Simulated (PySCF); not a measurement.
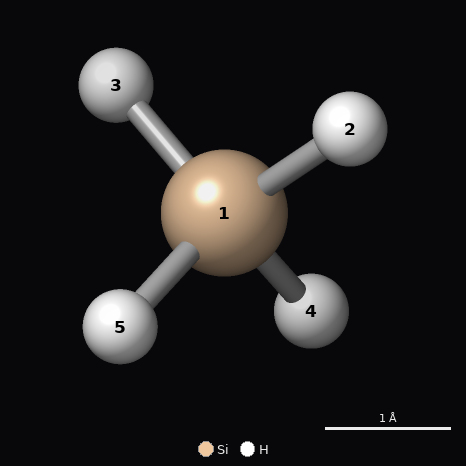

The view is orthographic, and the bar gives the scale. Computed geometry: PBE0-D4/def2-TZVP optimisation. No frequency run is at hand to confirm it as a minimum.

Give an XYZ file in the frame of the picture: x to the right, y up, z towards the viewer, origin at the mean of the atomic positions.

```xyz
5
SiH4
Si   0.00   0.00   0.00
H    1.00   0.67   0.86
H   -0.87   1.02  -0.64
H    0.70  -0.78  -1.05
H   -0.83  -0.91   0.83
```

Time and hardware: the PBE0-D4/def2-TZVP relaxation behind this (5 atoms in its input) took 5.6 s of wall time on 4 threads of Arm Neoverse N1. The host was shared with other jobs, which can slow a run.
